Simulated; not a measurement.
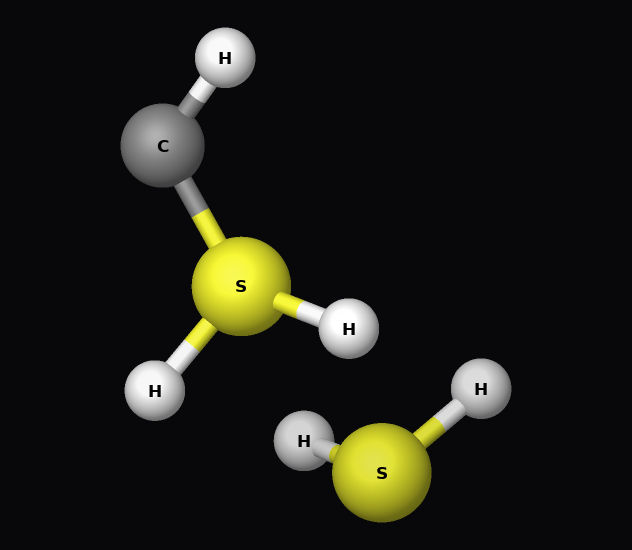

Source: calculation with the program.

A ball-and-stick model of a molecule. Every bond is drawn as one stick, whatever its order.

The species has charge +1 and is a spin singlet.

Question: What is the molecular formula?

Answer: CH5S2(+), 8 atoms: 1 carbon, 5 hydrogen and 2 sulfur. Judged by distances it falls into 2 fragments: CH3S, H2S.

Question: How many bonds of each kind are drawn?

Answer: 4 S–H, 1 C–S, 1 C–H. Sticks follow a distance rule.

Time and hardware: the PBE0-D4/def2-TZVP run behind this (8 atoms in its input) needed 24 s (wall time) on 2 threads of Arm Neoverse V2. The host was shared, so the time is rough. The program was a development build.
